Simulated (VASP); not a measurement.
# Ni(110): what the settings do to the work function, part 3 of 6

How far does the level below the vacuum of Ni(110) depend on the numerical settings, and how far on the functional?

VASP 6.6.1, plane waves and PAW; the level of theory is named at each step.

Still holding for the runs below: The magnetic state follows from one typed start and may not be the lowest.

So far, highest filled level below the vacuum (eV): step 2 (the base run) 4.51; step 3 (another mesh, mesh points along a 2, k-mesh 2×3×1) 4.54.

**7. Another vacuum, vacuum width 5**

Level of this step: PBE, spin-polarised from a ferromagnetic start; plane waves and PAW (Ni) (VASP).

Too little vacuum lets the faces of neighbouring images overlap, and too much only costs plane waves.

The input, INCAR:

```
SYSTEM = Ni
PREC = Normal
ENCUT = 350
EDIFF = 1E-06
NELM = 120
ISMEAR = 1
SIGMA = 0.1
LREAL = .FALSE.
ALGO = Normal
GGA = PE
NBANDS = 51
ISPIN = 2
MAGMOM = 1 1 1 1 1 1 1
LASPH = .TRUE.
LMAXMIX = 4
LORBIT = 11
LWAVE = .FALSE.
LCHARG = .FALSE.
KPAR = 4
IDIPOL = 3
LDIPOL = .TRUE.
DIPOL = 0.5 0.5 0.5
LVHAR = .TRUE.
LVACPOTAV = .TRUE.
```

The input, POSCAR:

```
Ni
1.0
    3.5200000000      0.0000000000      0.0000000000
    0.0000000000      2.4890158698      0.0000000000
    0.0000000000      0.0000000000     12.4670476093
Ni
7
Direct
    0.0000000000      0.0000000000      0.2005286318
    0.5000000000      0.5000000000      0.3003524212
    0.0000000000      0.0000000000      0.4001762106
    0.5000000000      0.5000000000      0.5000000000
    0.0000000000      0.0000000000      0.5998237894
    0.5000000000      0.5000000000      0.6996475788
    0.0000000000      0.0000000000      0.7994713682
```

The input, KPOINTS:

```
Automatic mesh
0
Gamma
7 10 1
0 0 0
```

The projector-augmented-wave data sets are Ni (PBE family, release 64).

On the command line:

```
$ mpirun -np 4 vasp_std
```

What it wrote:

```text
[... set-up lines as in an earlier step ...]
 entering main loop
       N       E                     dE             d eps       ncg     rms          rms(c)
DAV:   1     0.442117091312E+03    0.44212E+03   -0.23884E+04  4904   0.138E+03
DAV:   2    -0.569333308126E+01   -0.44781E+03   -0.42319E+03  4896   0.310E+02
DAV:   3    -0.416699211866E+02   -0.35977E+02   -0.32884E+02  5117   0.115E+02
DAV:   4    -0.423399461735E+02   -0.67002E+00   -0.66817E+00  5476   0.178E+01
DAV:   5    -0.423561595781E+02   -0.16213E-01   -0.16212E-01  7374   0.189E+00    0.250E+01
DAV:   6    -0.473640842562E+02   -0.50079E+01   -0.61963E+01  5693   0.131E+02    0.434E+01
DAV:   7    -0.428698004964E+02    0.44943E+01   -0.77651E+01  5571   0.119E+02    0.294E+01
DAV:   8    -0.384731950348E+02    0.43966E+01   -0.13103E+01  6019   0.742E+01    0.248E+01
DAV:   9    -0.367545676095E+02    0.17186E+01   -0.93344E+00  5782   0.604E+01    0.192E+01
DAV:  10    -0.384625653783E+02   -0.17080E+01   -0.74528E+00  5814   0.672E+01    0.318E+01
DAV:  11    -0.356655893557E+02    0.27970E+01   -0.14480E+01  5563   0.413E+01    0.578E+00
DAV:  12    -0.358268972486E+02   -0.16131E+00   -0.10773E+00  5625   0.157E+01    0.622E+00
DAV:  13    -0.358089737304E+02    0.17924E-01   -0.79892E-01  5586   0.136E+01    0.525E+00
DAV:  14    -0.358127562813E+02   -0.37826E-02   -0.13877E-01  5416   0.461E+00    0.381E+00
DAV:  15    -0.357897062227E+02    0.23050E-01   -0.59939E-02  7412   0.387E+00    0.153E+00
DAV:  16    -0.357879664404E+02    0.17398E-02   -0.31956E-02  6326   0.247E+00    0.602E-01
DAV:  17    -0.357894782813E+02   -0.15118E-02   -0.82777E-03  6521   0.119E+00    0.589E-01
DAV:  18    -0.357917112106E+02   -0.22329E-02   -0.33127E-03  5812   0.685E-01    0.870E-01
DAV:  19    -0.357908223297E+02    0.88888E-03   -0.16291E-03  5378   0.713E-01    0.428E-01
DAV:  20    -0.357904927251E+02    0.32960E-03   -0.75620E-04  6627   0.319E-01    0.151E-01
DAV:  21    -0.357905152605E+02   -0.22535E-04   -0.25301E-04  5985   0.138E-01    0.479E-02
DAV:  22    -0.357905582457E+02   -0.42985E-04   -0.53394E-05  5141   0.999E-02    0.409E-02
DAV:  23    -0.357905703616E+02   -0.12116E-04   -0.45357E-05  5270   0.793E-02    0.363E-02
DAV:  24    -0.357905733483E+02   -0.29866E-05   -0.14989E-05  5074   0.537E-02    0.875E-03
DAV:  25    -0.357905750198E+02   -0.16716E-05   -0.33943E-06  4697   0.199E-02    0.681E-03
DAV:  26    -0.357905756554E+02   -0.63555E-06   -0.16241E-06  3581   0.144E-02
 -----------------------------------------------------------------------------
|                                                                             |
|           W    W    AA    RRRRR   N    N  II  N    N   GGGG   !!!           |
|           W    W   A  A   R    R  NN   N  II  NN   N  G    G  !!!           |
|           W    W  A    A  R    R  N N  N  II  N N  N  G       !!!           |
|           W WW W  AAAAAA  RRRRR   N  N N  II  N  N N  G  GGG   !            |
|           WW  WW  A    A  R   R   N   NN  II  N   NN  G    G                |
|           W    W  A    A  R    R  N    N  II  N    N   GGGG   !!!           |
|                                                                             |
|     The minimum charge density times volume of the cell along the axis      |
|     of the dipole correction is larger 1E-1, which could mean that your     |
|     workfunction is not accurate as there is no field free region in        |
|     your cell. Please consider either increasing the size of your cell      |
|     along the dipole correction (vacuum dimension) or perhaps               |
|     increasing the precision of your calculation.                           |
|                                                                             |
 -----------------------------------------------------------------------------

 [... a notice as in an earlier step ...]

   1 F= -.35790576E+02 E0= -.35791707E+02  d E =0.339262E-02  mag=     4.8296
 -----------------------------------------------------------------------------
|                                                                             |
|           W    W    AA    RRRRR   N    N  II  N    N   GGGG   !!!           |
|           W    W   A  A   R    R  NN   N  II  NN   N  G    G  !!!           |
|           W    W  A    A  R    R  N N  N  II  N N  N  G       !!!           |
|           W WW W  AAAAAA  RRRRR   N  N N  II  N  N N  G  GGG   !            |
|           WW  WW  A    A  R   R   N   NN  II  N   NN  G    G                |
|           W    W  A    A  R    R  N    N  II  N    N   GGGG   !!!           |
|                                                                             |
|     The minimum charge density times volume of the cell along the axis      |
|     of the dipole correction is larger 1E-1, which could mean that your     |
|     workfunction is not accurate as there is no field free region in        |
|     your cell. Please consider either increasing the size of your cell      |
|     along the dipole correction (vacuum dimension) or perhaps               |
|     increasing the precision of your calculation.                           |
|                                                                             |
 -----------------------------------------------------------------------------

 [... a notice as in an earlier step ...]
```

Elapsed: 25 s, on 4 MPI ranks of Intel Xeon 6975P-C (Granite Rapids), shared host; peak memory 0.8 GiB.

Parts of OUTCAR (step 7):

```text
   ENCUT  =  350.0 eV  25.72 Ry    5.07 a.u.   5.37  3.80 19.02*2*pi/ulx,y,z

   NELECT =      70.0000    total number of electrons

 dipolmoment           0.000000      0.000000      0.000000 electrons x Angstroem

 E-fermi :   5.2658

 spin component 1
 k-point     1 :       0.0000    0.0000    0.0000
  band No.  band energies     occupation
    ...
     35       4.5412      1.00000
     36       4.5812      1.00000
     37       4.6613      1.00000
     38       4.7258      1.00000
     39       5.1056      1.02296
     40       6.1181     -0.00000
     41       8.5546      0.00000
     42       9.3004      0.00000
     43      10.4701      0.00000
     44      10.5190      0.00000
    ...

 k-point     2 :       0.1429    0.0000    0.0000
  band No.  band energies     occupation
    ...
     35       4.5031      1.00000
     36       4.5863      1.00000
     37       4.6805      1.00000
     38       4.6986      1.00000
     39       5.1231      1.03076
     40       6.1769     -0.00000
     41       7.2793      0.00000
     42       8.8695      0.00000
     43       9.4511      0.00000
     44      10.2415      0.00000
    ...

  Total       -3.6223948     -2.8490497     -2.7124744     -0.0000000      0.0000000      0.0000000
  in kB      -53.1339885    -41.7904124    -39.7870992     -0.0000000      0.0000000      0.0000000
  external PRESSURE =     -44.9038334 kB  Pullay stress =       0.0000000 kB

 POSITION                                       TOTAL-FORCE (eV/Angst)
 -----------------------------------------------------------------------------------
      0.00000      0.00000      2.50000         0.000000     -0.000000      0.597249
      1.76000      1.24451      3.74451         0.000000     -0.000000     -0.459951
      0.00000      0.00000      4.98902         0.000000     -0.000000     -0.118693
      1.76000      1.24451      6.23352         0.000000     -0.000000      0.000000
      0.00000      0.00000      7.47803         0.000000     -0.000000      0.118693
      1.76000      1.24451      8.72254         0.000000     -0.000000      0.459951
      0.00000      0.00000      9.96705         0.000000      0.000000     -0.597249
 -----------------------------------------------------------------------------------
    total drift:                                0.000000      0.000000      0.000000

  FREE ENERGIE OF THE ION-ELECTRON SYSTEM (eV)
  ---------------------------------------------------
  free  energy   TOTEN  =       -35.7905756554 eV

  energy  without entropy=      -35.7939682736  energy(sigma->0) =      -35.79170653

 magnetization (x)
# of ion       s       p       d       tot
------------------------------------------
    1       -0.001  -0.017   0.782   0.764
    2       -0.007  -0.027   0.736   0.703
    3       -0.007  -0.025   0.712   0.680
    4       -0.007  -0.025   0.671   0.639
    5       -0.007  -0.025   0.712   0.680
    6       -0.007  -0.027   0.736   0.703
    7       -0.001  -0.017   0.782   0.764
--------------------------------------------------
tot         -0.037  -0.163   5.132   4.933

[... 3 parts as in an earlier step ...]

[... 18 further parts left out ...]
```

Numbers from this step:

| Property | Result |
| --- | --- |
| electronic cycles | 26 |
| free energy (TOTEN) | -35.79 eV |
| energy at zero smearing | -35.79 eV |
| Fermi energy | 5.266 eV |

Spin moment in the PAW sphere by atom:

| atom | spin moment in the PAW sphere (μB) |
| --- | --- |
| Ni1 | 0.764 |
| Ni2 | 0.703 |
| Ni3 | 0.680 |
| Ni4 | 0.639 |
| Ni5 | 0.680 |
| Ni6 | 0.703 |
| Ni7 | 0.764 |

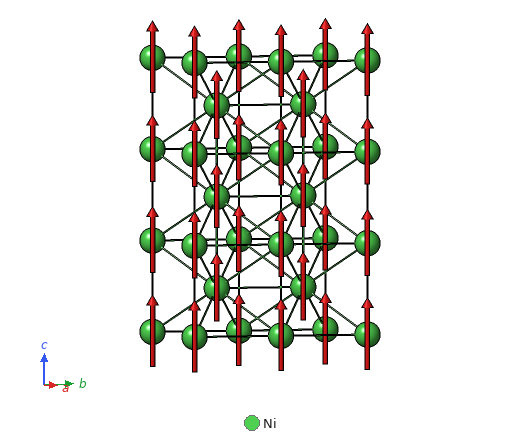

Spin moment in the PAW sphere as arrows, the longest 0.764 μB. Up and down stand for the sign. Arrows give size and sign along the axis of quantisation, drawn up and down the page. 1×2×1 cells are drawn. Some periodic images of atoms are drawn too.

Force by atom:

| atom | x (eV/Å) | y (eV/Å) | z (eV/Å) | size |
| --- | --- | --- | --- | --- |
| Ni1 | 0.000 | 0.000 | 0.597 | 0.597 |
| Ni2 | 0.000 | 0.000 | -0.460 | 0.460 |
| Ni3 | 0.000 | 0.000 | -0.119 | 0.119 |
| Ni4 | 0.000 | 0.000 | 0.000 | 0.000 |
| Ni5 | 0.000 | 0.000 | 0.119 | 0.119 |
| Ni6 | 0.000 | 0.000 | 0.460 | 0.460 |
| Ni7 | 0.000 | 0.000 | -0.597 | 0.597 |

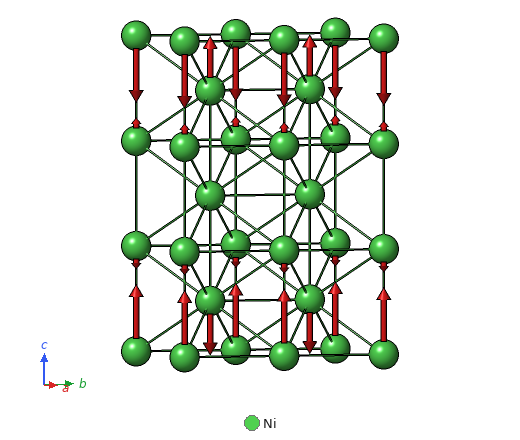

Force as arrows, the longest 0.597 eV/Å. 1×2×1 cells are drawn. Some periodic images of atoms are drawn too.

The program found no flat vacuum in this gap and printed no vacuum level, so no level below the vacuum can be given.

**8. Another vacuum, vacuum width 8**

INCAR is that of step 7.

The input, POSCAR:

```
Ni
1.0
    3.5200000000      0.0000000000      0.0000000000
    0.0000000000      2.4890158698      0.0000000000
    0.0000000000      0.0000000000     15.4670476093
Ni
7
Direct
    0.0000000000      0.0000000000      0.2586143200
    0.5000000000      0.5000000000      0.3390762133
    0.0000000000      0.0000000000      0.4195381067
    0.5000000000      0.5000000000      0.5000000000
    0.0000000000      0.0000000000      0.5804618933
    0.5000000000      0.5000000000      0.6609237867
    0.0000000000      0.0000000000      0.7413856800
```

KPOINTS is that of step 7.

On the command line:

```
$ mpirun -np 4 vasp_std
```

What it wrote:

```text
[... set-up lines as in an earlier step ...]
 entering main loop
       N       E                     dE             d eps       ncg     rms          rms(c)
DAV:   1     0.442395781903E+03    0.44240E+03   -0.24465E+04  4912   0.130E+03
DAV:   2    -0.543404027535E+01   -0.44783E+03   -0.42320E+03  4899   0.302E+02
DAV:   3    -0.416468625890E+02   -0.36213E+02   -0.33391E+02  5195   0.114E+02
DAV:   4    -0.423213867396E+02   -0.67452E+00   -0.67281E+00  5349   0.177E+01
[...]
DAV:  25    -0.357612282694E+02    0.32207E-04   -0.15611E-05  5190   0.473E-02    0.313E-02
DAV:  26    -0.357612218359E+02    0.64335E-05   -0.54351E-06  4581   0.203E-02    0.142E-02
DAV:  27    -0.357612218190E+02    0.16822E-07   -0.22454E-06  3705   0.143E-02
 [... a notice as in an earlier step ...]

   1 F= -.35761222E+02 E0= -.35762714E+02  d E =0.447671E-02  mag=     4.9070
 [... a notice as in an earlier step ...]
```

The job ended after 26 s (4 MPI ranks; peak memory 0.9 GiB).

From OUTCAR (step 8):

```text
  Total       -3.6291213     -2.8994329     -2.3478810      0.0000000      0.0000000      0.0000000
  in kB      -42.9076096    -34.2804005    -27.7593253      0.0000000      0.0000000      0.0000000
  external PRESSURE =     -34.9824451 kB  Pullay stress =       0.0000000 kB

 POSITION                                       TOTAL-FORCE (eV/Angst)
 -----------------------------------------------------------------------------------
      0.00000      0.00000      4.00000         0.000000      0.000000      0.636660
      1.76000      1.24451      5.24451         0.000000     -0.000000     -0.469180
      0.00000      0.00000      6.48902         0.000000      0.000000     -0.111191
      1.76000      1.24451      7.73352         0.000000     -0.000000      0.000000
      0.00000      0.00000      8.97803         0.000000     -0.000000      0.111191
      1.76000      1.24451     10.22254         0.000000     -0.000000      0.469180
      0.00000      0.00000     11.46705         0.000000     -0.000000     -0.636660
 -----------------------------------------------------------------------------------
    total drift:                                0.000000      0.000000      0.000000

  FREE ENERGIE OF THE ION-ELECTRON SYSTEM (eV)
  ---------------------------------------------------
  free  energy   TOTEN  =       -35.7612218190 eV

  energy  without entropy=      -35.7656985312  energy(sigma->0) =      -35.76271406

 magnetization (x)
# of ion       s       p       d       tot
------------------------------------------
    1       -0.000  -0.016   0.790   0.774
    2       -0.006  -0.027   0.741   0.707
    3       -0.007  -0.025   0.724   0.692
    4       -0.007  -0.025   0.676   0.644
    5       -0.007  -0.025   0.724   0.692
    6       -0.006  -0.027   0.741   0.707
    7       -0.000  -0.016   0.790   0.774
--------------------------------------------------
tot         -0.034  -0.161   5.185   4.990

[... 1 part as in an earlier step ...]

[... 2 further parts left out ...]
[key lines of the parts left out:]
E-fermi :   3.3822
```

The program found no flat vacuum in this gap and printed no vacuum level, so no level below the vacuum can be given.

**9. Another vacuum, vacuum width 24**

INCAR is that of step 8.

The input, POSCAR:

```
Ni
1.0
    3.5200000000      0.0000000000      0.0000000000
    0.0000000000      2.4890158698      0.0000000000
    0.0000000000      0.0000000000     31.4670476093
Ni
7
Direct
    0.0000000000      0.0000000000      0.3813513155
    0.5000000000      0.5000000000      0.4209008770
    0.0000000000      0.0000000000      0.4604504385
    0.5000000000      0.5000000000      0.5000000000
    0.0000000000      0.0000000000      0.5395495615
    0.5000000000      0.5000000000      0.5790991230
    0.0000000000      0.0000000000      0.6186486845
```

KPOINTS is that of step 8.

On the command line:

```
$ mpirun -np 4 vasp_std
```

What it wrote:

```text
[... set-up lines as in an earlier step ...]
 entering main loop
       N       E                     dE             d eps       ncg     rms          rms(c)
DAV:   1     0.422019696966E+03    0.42202E+03   -0.24378E+04  4912   0.103E+03
DAV:   2    -0.133921015860E+02   -0.43541E+03   -0.41358E+03  4999   0.279E+02
DAV:   3    -0.418634258218E+02   -0.28471E+02   -0.27250E+02  5397   0.998E+01
DAV:   4    -0.423264581103E+02   -0.46303E+00   -0.46217E+00  5678   0.147E+01
[...]
DAV:  41    -0.357603561319E+02   -0.51808E-05   -0.49033E-07  3390   0.544E-03    0.111E-03
DAV:  42    -0.357603587169E+02   -0.25850E-05   -0.16666E-07  3307   0.297E-03    0.602E-04
DAV:  43    -0.357603593789E+02   -0.66198E-06   -0.36567E-08  3291   0.164E-03
 [... a notice as in an earlier step ...]

   1 F= -.35760359E+02 E0= -.35761825E+02  d E =0.439609E-02  mag=     4.9077
```

Wall time 66 s (4 MPI ranks); peak memory 1.4 GiB; 4.3 min of CPU time.

Parts of OUTCAR (step 9):

```text
  Total       -3.6634527     -2.9139897     -2.3512545      0.0000000      0.0000000      0.0000000
  in kB      -21.2899599    -16.9344960    -13.6641903      0.0000000      0.0000000      0.0000000
  external PRESSURE =     -17.2962154 kB  Pullay stress =       0.0000000 kB

 POSITION                                       TOTAL-FORCE (eV/Angst)
 -----------------------------------------------------------------------------------
      0.00000      0.00000     12.00000         0.000000      0.000000      0.631807
      1.76000      1.24451     13.24451         0.000000      0.000000     -0.466454
      0.00000      0.00000     14.48902         0.000000      0.000000     -0.115492
      1.76000      1.24451     15.73352         0.000000      0.000000      0.000000
      0.00000      0.00000     16.97803        -0.000000      0.000000      0.115492
      1.76000      1.24451     18.22254         0.000000      0.000000      0.466454
      0.00000      0.00000     19.46705         0.000000      0.000000     -0.631807
 -----------------------------------------------------------------------------------
    total drift:                                0.000000      0.000000      0.000000

  FREE ENERGIE OF THE ION-ELECTRON SYSTEM (eV)
  ---------------------------------------------------
  free  energy   TOTEN  =       -35.7603593789 eV

  energy  without entropy=      -35.7647554660  energy(sigma->0) =      -35.76182474

[... 2 parts as in an earlier step ...]

[... 2 further parts left out ...]
[key lines of the parts left out:]
E-fermi :  -0.6318
```

Against the base run its depth below the vacuum changes by +0.01 eV and the energy by +0.0 meV an atom.

**10. The series together**

Times are for 4 MPI ranks of Intel Xeon 6975P-C (Granite Rapids), shared host. Results by setting:

| no. | vacuum width | electronic cycles | pressure (GPa) | moment of the cell, from the last line of the log (μB) | time | memory (GiB) |
| --- | --- | --- | --- | --- | --- | --- |
| 1 | 5 | 26 | -4.490 | 4.83 | 25 s | 0.8 |
| 2 | 8 | 27 | -3.498 | 4.91 | 26 s | 0.9 |
| 3 | 24 | 43 | -1.730 | 4.91 | 66 s | 1.4 |

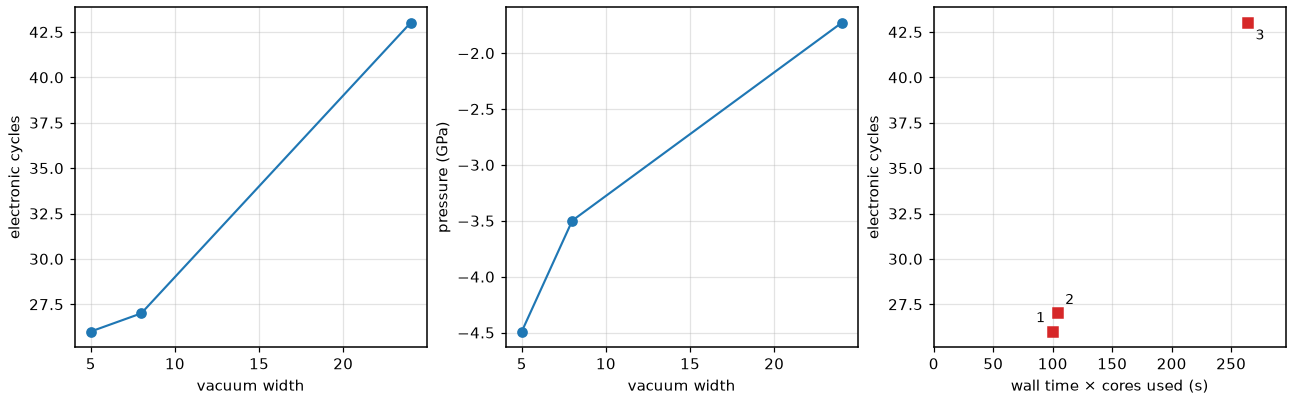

The series as plots; the last panel sets the first result against cost, with the runs numbered as in the table.

(Part 3 of 6 ends here.)

[Lines on the potential files, build, host, timing and source positions are cut from VASP's logs without a mark.]

[Logs are printed without paths, hosts, clocks, repeated set-up lines and the standing remarks that a program may print on its own settings, such as how far it seeks lower states.]

[Hosts, paths, dates, database ids (printed as entryN), source tags and the programs' standing remarks are cut or masked in the printed files.]

[Runs that stopped without an error message from VASP are left out.]

[In band tables of VASP the shares of atoms and orbitals are scaled to a sum of 1 inside the atoms' spheres.]
